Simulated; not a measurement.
# States layer by layer in F/Co(0001)

The density of states of F/Co(0001), projected onto the atoms of each layer (PBE, 6 × 6 k-points in the plane). Symbols along the top name the layers, the dashed line is the Fermi level. The brightest or darkest 1 % of values share one colour.

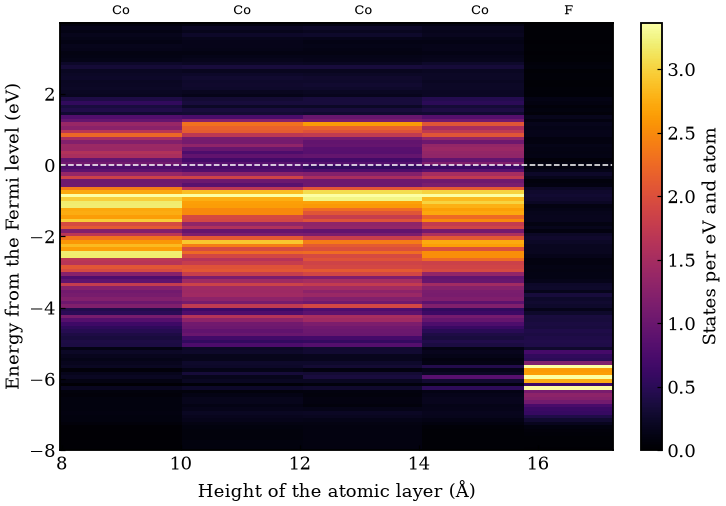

The filled F states in this window gather around −5.9 eV: 73 % of them lie within 0.75 eV of it. Within 1 eV of the Fermi level the Co layers at 9.0 and 15.0 Å have the most states, 1.66 per eV and atom, and the F layer at 16.5 Å (one atom a cell, where full layers have four) the fewest, 0.15. There is one F atom to 21.8 Å² of surface. F sits on the upper face alone, in fcc hollows; whether it would rather sit elsewhere isn't told here. The lower face is bare.

Values given without a source come from calculations.

Measured cost: 5.1 min on 4 threads of Arm Neoverse V1, shared host (relaxation of atoms and DOS, PBE, spin-polarised, Co16F, 17 atoms, k-mesh 6×6×1, cutoff 420 eV).
